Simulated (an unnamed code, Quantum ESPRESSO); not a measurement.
# Band offsets of the AlAs/GaAs(110) superlattice, 5 + 5 layers, a = 5.625 Å, part 3 of 7

How do the band edges meet in the AlAs/GaAs(110) superlattice, 5 + 5 layers, a = 5.625 Å?

Quantum ESPRESSO 7.5; plane-wave DFT, LDA, GBRV ultrasoft pseudopotentials; cross-check by the unnamed code with PAW datasets.

So far. Step 3 (Self-consistent run of bulk AlAs): The run needed 7 iterations to bring the estimated error under 1e-07 Ry.

## 7. Self-consistent run of bulk GaAs

System of this step: GaAs, zinc blende at a = 5.625 Å. The structure is cubic, space group F-43m (No. 216). Conventional cell: a = 5.625 Å, b = 5.625 Å, c = 5.625 Å, α = 90.00°, β = 90.00°, γ = 90.00°. Ga has 4 As at 2.44 Å nearest. Nearest to As lie 4 Ga at 2.44 Å. Farther neighbours are not listed.

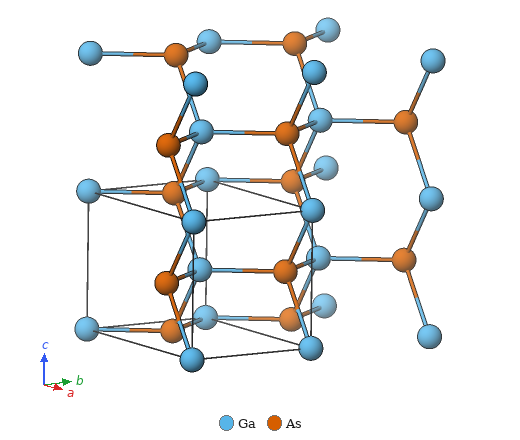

The cell of this step (gallium blue, arsenic orange). 1×2×2 cells are drawn. Some periodic images of atoms are drawn too.

b.in reads:

```
&control
  prefix = 'b'
  outdir = './out'
  pseudo_dir = './pseudo'
  calculation = 'scf'
  tprnfor = .true.
/
&system
  ibrav = 0
  nat = 4
  ntyp = 2
  ecutwfc = 40
  ecutrho = 200
  occupations = 'smearing'
  smearing = 'fd'
  degauss = 0.002
/
&electrons
  conv_thr = 1e-07
  mixing_beta = 0.5
  electron_maxstep = 120
/
ATOMIC_SPECIES
  Ga  69.7230  ga_lda_v1.4.uspp.F.UPF
  As  74.9216  as_lda_v1.uspp.F.UPF
CELL_PARAMETERS angstrom
  5.62500000000000 0.00000000000000 0.00000000000000
  0.00000000000000 3.97747564417433 0.00000000000000
  0.00000000000000 0.00000000000000 3.97747564417433
ATOMIC_POSITIONS crystal
  Ga  0.000000000000 0.000000000000 0.000000000000
  As  0.250000000000 0.500000000000 0.000000000000
  Ga  0.500000000000 0.500000000000 0.500000000000
  As  0.750000000000 0.000000000000 0.500000000000
K_POINTS automatic
  6 8 8 0 0 0
```

Command:

```bash
$ OMP_NUM_THREADS=1 mpirun -n 4 pw.x -nk 4 -in b.in > b.out
```

What it wrote:

```text
[banner, memory and clock lines left out]
Program PWSCF v.7.5 starts

          URL

     Found identity + ( -0.5000 -0.5000 -0.5000) symmetry
     This is a supercell, fractional translations are disabled
     Message from routine setup:
     using ibrav=0 with symmetry is DISCOURAGED, use correct ibrav instead

     G-vector sticks info

     bravais-lattice index     =            0
     lattice parameter (alat)  =      10.6297  a.u.
     unit-cell volume          =     600.5293 (a.u.)^3
     number of atoms/cell      =            4
     number of atomic types    =            2
     number of electrons       =        48.00
     number of Kohn-Sham states=           29
     kinetic-energy cutoff     =      40.0000  Ry
     charge density cutoff     =     200.0000  Ry
     scf convergence threshold =      1.0E-07
     mixing beta               =       0.5000
     number of iterations used =            8  plain     mixing
     Exchange-correlation= SLA  PZ   NOGX NOGC
                           (   1   1   0   0   0   0   0)

     celldm(1)=  10.629709  celldm(2)=   0.000000  celldm(3)=   0.000000
     celldm(4)=   0.000000  celldm(5)=   0.000000  celldm(6)=   0.000000

     crystal axes: (cart. coord. in units of alat)
               a(1) = (   1.000000   0.000000   0.000000 )
               a(2) = (   0.000000   0.707107   0.000000 )
               a(3) = (   0.000000   0.000000   0.707107 )

     reciprocal axes: (cart. coord. in units 2 pi/alat)
               b(1) = (  1.000000  0.000000  0.000000 )
               b(2) = (  0.000000  1.414214  0.000000 )
               b(3) = (  0.000000  0.000000  1.414214 )

     PseudoPot. # 1 for Ga read from file:
     ./pseudo/ga_lda_v1.4.uspp.F.UPF
     Pseudo is Ultrasoft + core correction, Zval = 19.0
     Generated by new atomic code, or converted to UPF format
     Using radial grid of  871 points,  6 beta functions with:
                l(1) =   0
                l(2) =   0
                l(3) =   1
                l(4) =   1
                l(5) =   2
                l(6) =   2
     Q(r) pseudized with  8 coefficients,  rinner =    1.250   1.250   1.250
                                                       1.250   1.250

     PseudoPot. # 2 for As read from file:
     ./pseudo/as_lda_v1.uspp.F.UPF
     Pseudo is Ultrasoft + core correction, Zval =  5.0
     Generated by new atomic code, or converted to UPF format
     Using radial grid of  875 points,  6 beta functions with:
                l(1) =   0
                l(2) =   0
                l(3) =   1
                l(4) =   1
                l(5) =   2
                l(6) =   2
     Q(r) pseudized with  8 coefficients,  rinner =    1.300   1.300   1.300
                                                       1.300   1.300

     atomic species   valence    mass     pseudopotential
     Ga               19.00    69.72300     Ga( 1.00)
     As                5.00    74.92160     As( 1.00)

      8 Sym. Ops. (no inversion) found

   Cartesian axes

     site n.     atom                  positions (alat units)
         1        Ga     tau(   1) = (   0.0000000   0.0000000   0.0000000  )
         2        As     tau(   2) = (   0.2500000   0.3535534   0.0000000  )
         3        Ga     tau(   3) = (   0.5000000   0.3535534   0.3535534  )
         4        As     tau(   4) = (   0.7500000   0.0000000   0.3535534  )

     number of k points=    60  Fermi-Dirac smearing, width (Ry)=  0.0020
                       cart. coord. in units 2pi/alat
        k(    1) = (   0.0000000   0.0000000   0.0000000), wk =   0.0052083
        k(    2) = (   0.0000000   0.0000000   0.1767767), wk =   0.0208333
        k(    3) = (   0.0000000   0.0000000   0.3535534), wk =   0.0208333
        k(    4) = (   0.0000000   0.0000000   0.5303301), wk =   0.0208333
        k(    5) = (   0.0000000   0.0000000  -0.7071068), wk =   0.0104167
        k(    6) = (   0.0000000   0.1767767   0.1767767), wk =   0.0208333
        k(    7) = (   0.0000000   0.1767767   0.3535534), wk =   0.0416667
        k(    8) = (   0.0000000   0.1767767   0.5303301), wk =   0.0416667
        k(    9) = (   0.0000000   0.1767767  -0.7071068), wk =   0.0208333
        k(   10) = (   0.0000000   0.3535534   0.3535534), wk =   0.0208333
        k(   11) = (   0.0000000   0.3535534   0.5303301), wk =   0.0416667
        k(   12) = (   0.0000000   0.3535534  -0.7071068), wk =   0.0208333
        k(   13) = (   0.0000000   0.5303301   0.5303301), wk =   0.0208333
        k(   14) = (   0.0000000   0.5303301  -0.7071068), wk =   0.0208333
        k(   15) = (   0.0000000  -0.7071068  -0.7071068), wk =   0.0052083
        k(   16) = (   0.1666667   0.0000000   0.0000000), wk =   0.0104167
        k(   17) = (   0.1666667   0.0000000   0.1767767), wk =   0.0416667
        k(   18) = (   0.1666667   0.0000000   0.3535534), wk =   0.0416667
        k(   19) = (   0.1666667   0.0000000   0.5303301), wk =   0.0416667
        k(   20) = (   0.1666667   0.0000000  -0.7071068), wk =   0.0208333
        k(   21) = (   0.1666667   0.1767767   0.1767767), wk =   0.0416667
        k(   22) = (   0.1666667   0.1767767   0.3535534), wk =   0.0833333
        k(   23) = (   0.1666667   0.1767767   0.5303301), wk =   0.0833333
        k(   24) = (   0.1666667   0.1767767  -0.7071068), wk =   0.0416667
        k(   25) = (   0.1666667   0.3535534   0.3535534), wk =   0.0416667
        k(   26) = (   0.1666667   0.3535534   0.5303301), wk =   0.0833333
        k(   27) = (   0.1666667   0.3535534  -0.7071068), wk =   0.0416667
        k(   28) = (   0.1666667   0.5303301   0.5303301), wk =   0.0416667
        k(   29) = (   0.1666667   0.5303301  -0.7071068), wk =   0.0416667
        k(   30) = (   0.1666667  -0.7071068  -0.7071068), wk =   0.0104167
        k(   31) = (   0.3333333   0.0000000   0.0000000), wk =   0.0104167
        k(   32) = (   0.3333333   0.0000000   0.1767767), wk =   0.0416667
        k(   33) = (   0.3333333   0.0000000   0.3535534), wk =   0.0416667
        k(   34) = (   0.3333333   0.0000000   0.5303301), wk =   0.0416667
        k(   35) = (   0.3333333   0.0000000  -0.7071068), wk =   0.0208333
        k(   36) = (   0.3333333   0.1767767   0.1767767), wk =   0.0416667
        k(   37) = (   0.3333333   0.1767767   0.3535534), wk =   0.0833333
        k(   38) = (   0.3333333   0.1767767   0.5303301), wk =   0.0833333
        k(   39) = (   0.3333333   0.1767767  -0.7071068), wk =   0.0416667
        k(   40) = (   0.3333333   0.3535534   0.3535534), wk =   0.0416667
        k(   41) = (   0.3333333   0.3535534   0.5303301), wk =   0.0833333
[...]
10.0736  10.2220  11.1365  12.4127  12.4920

          k = 0.3333 0.3536 0.5303 (  2561 PWs)   bands (ev):

   -86.7964 -86.7962 -86.7961 -86.7959 -86.7958 -86.7956  -7.7891  -7.7797
    -7.6659  -7.6625  -7.6599  -7.6553  -7.6166  -7.6145  -7.6045  -7.6018
    -3.9961  -3.4673   0.5875   1.2703   3.3600   4.1532   5.2771   5.3292
     9.4451  10.0422  11.3215  12.4813  12.6272

          k = 0.3333 0.3536-0.7071 (  2558 PWs)   bands (ev):

   -86.7964 -86.7962 -86.7961 -86.7959 -86.7957 -86.7956  -7.7884  -7.7883
    -7.6629  -7.6627  -7.6562  -7.6560  -7.6167  -7.6165  -7.6018  -7.6015
    -3.5961  -3.5961   0.6532   0.6533   3.8292   3.8292   5.1598   5.1598
     9.4793   9.4793  12.0225  12.0225  13.2648

          k = 0.3333 0.5303 0.5303 (  2556 PWs)   bands (ev):

   -86.7965 -86.7961 -86.7961 -86.7959 -86.7957 -86.7956  -7.7956  -7.7912
    -7.6598  -7.6579  -7.6506  -7.6490  -7.6212  -7.6197  -7.6027  -7.6008
    -3.5960  -3.2513   0.4739   0.9001   3.1141   3.7291   4.6390   4.9235
     9.2766  10.4580  10.8722  12.4735  12.5195

          k = 0.3333 0.5303-0.7071 (  2556 PWs)   bands (ev):

   -86.7964 -86.7961 -86.7961 -86.7959 -86.7957 -86.7956  -7.7973  -7.7973
    -7.6568  -7.6567  -7.6470  -7.6468  -7.6223  -7.6222  -7.6009  -7.6007
    -3.2743  -3.2743   0.4989   0.4989   3.4568   3.4568   4.4877   4.4877
     9.7395   9.7395  11.4798  11.4798  13.4319

          k = 0.3333-0.7071-0.7071 (  2560 PWs)   bands (ev):

   -86.7964 -86.7962 -86.7962 -86.7960 -86.7956 -86.7956  -7.8011  -7.8011
    -7.6541  -7.6541  -7.6440  -7.6438  -7.6240  -7.6239  -7.6004  -7.6001
    -3.1127  -3.1127   0.3455   0.3455   3.7327   3.7327   3.8718   3.8718
    10.3439  10.3439  10.5554  10.5554  14.2572

          k =-0.5000 0.0000 0.0000 (  2598 PWs)   bands (ev):

   -86.7967 -86.7963 -86.7963 -86.7963 -86.7959 -86.7959  -7.7607  -7.7603
    -7.6668  -7.6668  -7.6664  -7.6664  -7.6209  -7.6205  -7.6010  -7.6007
    -4.7826  -4.7826   2.9889   2.9889   5.4330   5.4330   5.4331   5.4331
     9.0372   9.0372  10.3549  10.3549  13.7825

          k =-0.5000 0.0000 0.1768 (  2584 PWs)   bands (ev):

   -86.7965 -86.7963 -86.7963 -86.7961 -86.7959 -86.7958  -7.7615  -7.7612
    -7.6692  -7.6689  -7.6674  -7.6671  -7.6187  -7.6183  -7.6015  -7.6011
    -4.6824  -4.6824   2.6055   2.6055   5.2713   5.2713   5.5051   5.5051
     9.5068   9.5068  10.6314  10.6314  12.8979

          k =-0.5000 0.0000 0.3536 (  2584 PWs)   bands (ev):

   -86.7966 -86.7963 -86.7963 -86.7960 -86.7959 -86.7958  -7.7663  -7.7660
    -7.6722  -7.6720  -7.6691  -7.6688  -7.6131  -7.6127  -7.6025  -7.6021
    -4.4119  -4.4119   1.6659   1.6659   5.3410   5.3410   5.6924   5.6925
     9.3461   9.3461  11.2769  11.2769  12.7255

          k =-0.5000 0.0000 0.5303 (  2558 PWs)   bands (ev):

   -86.7964 -86.7962 -86.7962 -86.7958 -86.7958 -86.7956  -7.7742  -7.7741
    -7.6721  -7.6720  -7.6709  -7.6706  -7.6068  -7.6065  -7.6034  -7.6031
    -4.0821  -4.0821   0.7600   0.7600   5.7223   5.7223   5.9037   5.9038
     8.5270   8.5270  11.5820  11.5821  12.0396

          k =-0.5000 0.0000-0.7071 (  2520 PWs)   bands (ev):

   -86.7962 -86.7961 -86.7960 -86.7957 -86.7955 -86.7953  -7.7781  -7.7780
    -7.6716  -7.6715  -7.6713  -7.6713  -7.6040  -7.6037  -7.6036  -7.6034
    -3.9183  -3.9183   0.3829   0.3829   6.0000   6.0000   6.0004   6.0004
     8.0536   8.0536  11.7641  11.7643  11.7643

          k =-0.5000 0.1768 0.1768 (  2582 PWs)   bands (ev):

   -86.7966 -86.7963 -86.7962 -86.7961 -86.7958 -86.7958  -7.7627  -7.7624
    -7.6704  -7.6702  -7.6675  -7.6673  -7.6169  -7.6165  -7.6024  -7.6020
    -4.5830  -4.5830   2.3871   2.3872   4.6972   4.6972   5.8313   5.8313
    10.1635  10.1635  10.6082  10.6082  12.4563

          k =-0.5000 0.1768 0.3536 (  2586 PWs)   bands (ev):

   -86.7966 -86.7964 -86.7963 -86.7961 -86.7959 -86.7958  -7.7681  -7.7680
    -7.6709  -7.6707  -7.6682  -7.6680  -7.6122  -7.6119  -7.6043  -7.6039
    -4.3143  -4.3143   1.6472   1.6472   4.4794   4.4794   6.0047   6.0047
     9.7883   9.7883  11.4502  11.4502  12.6124

          k =-0.5000 0.1768 0.5303 (  2558 PWs)   bands (ev):

   -86.7964 -86.7962 -86.7961 -86.7959 -86.7958 -86.7956  -7.7763  -7.7762
    -7.6697  -7.6695  -7.6685  -7.6684  -7.6069  -7.6065  -7.6057  -7.6053
    -3.9866  -3.9866   0.8048   0.8049   4.7610   4.7610   5.9578   5.9578
     9.1913   9.1914  11.6512  11.6513  12.1920

          k =-0.5000 0.1768-0.7071 (  2556 PWs)   bands (ev):

   -86.7964 -86.7963 -86.7961 -86.7959 -86.7958 -86.7955  -7.7803  -7.7802
    -7.6700  -7.6698  -7.6676  -7.6674  -7.6064  -7.6061  -7.6041  -7.6038
    -3.8238  -3.8238   0.4407   0.4408   5.0411   5.0411   5.7849   5.7849
     9.0011   9.0011  11.4460  11.4460  12.2496

          k =-0.5000 0.3536 0.3536 (  2556 PWs)   bands (ev):

   -86.7964 -86.7962 -86.7961 -86.7958 -86.7958 -86.7956  -7.7745  -7.7744
    -7.6676  -7.6674  -7.6651  -7.6651  -7.6101  -7.6098  -7.6077  -7.6074
    -4.0504  -4.0504   1.4082   1.4083   3.7044   3.7044   5.9173   5.9173
     9.8244   9.8244  12.7300  12.8165  12.8168

          k =-0.5000 0.3536 0.5303 (  2558 PWs)   bands (ev):

   -86.7965 -86.7962 -86.7961 -86.7959 -86.7957 -86.7956  -7.7828  -7.7827
    -7.6662  -7.6662  -7.6598  -7.6596  -7.6116  -7.6113  -7.6061  -7.6057
    -3.7278  -3.7278   0.8467   0.8468   3.6705   3.6705   5.4904   5.4904
     9.8923   9.8923  11.8411  11.8411  13.2258

          k =-0.5000 0.3536-0.7071 (  2544 PWs)   bands (ev):

   -86.7964 -86.7961 -86.7960 -86.7958 -86.7957 -86.7955  -7.7866  -7.7865
    -7.6659  -7.6658  -7.6576  -7.6573  -7.6126  -7.6123  -7.6043  -7.6040
    -3.5674  -3.5674   0.5432   0.5433   3.8482   3.8482   5.1768   5.1768
    10.1380  10.1380  11.2445  11.2445  13.5009

          k =-0.5000 0.5303 0.5303 (  2560 PWs)   bands (ev):

   -86.7964 -86.7962 -86.7961 -86.7960 -86.7958 -86.7957  -7.7906  -7.7905
    -7.6628  -7.6628  -7.6511  -7.6508  -7.6164  -7.6161  -7.6049  -7.6046
    -3.4111  -3.4111   0.6735   0.6735   3.2532   3.2532   4.7899   4.7899
    10.4375  10.4375  12.3456  12.3456  12.5523

          k =-0.5000 0.5303-0.7071 (  2540 PWs)   bands (ev):

   -86.7963 -86.7961 -86.7960 -86.7958 -86.7957 -86.7956  -7.7940  -7.7940
    -7.6614  -7.6614  -7.6479  -7.6476  -7.6180  -7.6178  -7.6041  -7.6037
    -3.2534  -3.2534   0.5010   0.5011   3.3311   3.3311   4.3651   4.3651
    10.9963  10.9964  11.6233  11.6234  13.0230

          k =-0.5000-0.7071-0.7071 (  2512 PWs)   bands (ev):

   -86.7961 -86.7959 -86.7959 -86.7956 -86.7955 -86.7955  -7.7973  -7.7973
    -7.6593  -7.6593  -7.6446  -7.6444  -7.6197  -7.6195  -7.6037  -7.6033
    -3.0969  -3.0969   0.3977   0.3978   3.5359   3.5359   3.7234   3.7234
    11.7757  11.7758  11.8110  11.8110  12.5301

     the Fermi energy is     7.3868 ev

!    total energy              =    -909.64896771 Ry
     estimated scf accuracy    <       0.00000006 Ry
     smearing contrib. (-TS)   =      -0.00000020 Ry
     internal energy E=F+TS    =    -909.64896751 Ry

     The total energy is F=E-TS. E is the sum of the following terms:
     one-electron contribution =    -811.38413899 Ry
     hartree contribution      =     421.18012477 Ry
     xc contribution           =    -157.79356406 Ry
     ewald contribution        =    -361.65138923 Ry

     convergence has been achieved in   9 iterations

     Forces acting on atoms (cartesian axes, Ry/au):

     atom    1 type  1   force =     0.00000000    0.00000000    0.00000000
     atom    2 type  2   force =     0.00000064    0.00000000    0.00000000
     atom    3 type  1   force =     0.00000000    0.00000000    0.00000000
     atom    4 type  2   force =    -0.00000064    0.00000000    0.00000000

     Total force =     0.000001     Total SCF correction =     0.000022
     SCF correction compared to forces is large: reduce conv_thr to get better values

     XML data file, charge density, pseudopotentials, collected wavefunctions

```

Hardware: 4 MPI ranks of AMD EPYC 7R32 (Zen 2), shared host.

Numbers from this step:

* free energy: -12376.4047 eV
* Fermi energy: 7.387 eV

[end of part 3 of 7]

[Logs are printed without paths, hosts, clocks, repeated set-up lines and the standing remarks that a program may print on its own settings, such as how far it seeks lower states.]

[Hosts, paths, dates, database ids (printed as entryN), source tags and the programs' standing remarks are cut or masked in the printed files.]

[Maps of the electrostatic potential energy from the unnamed code leave out the sawtooth potential of an applied field or a dipole correction, so their vacuum need not be flat; planar profiles and work functions include it.]
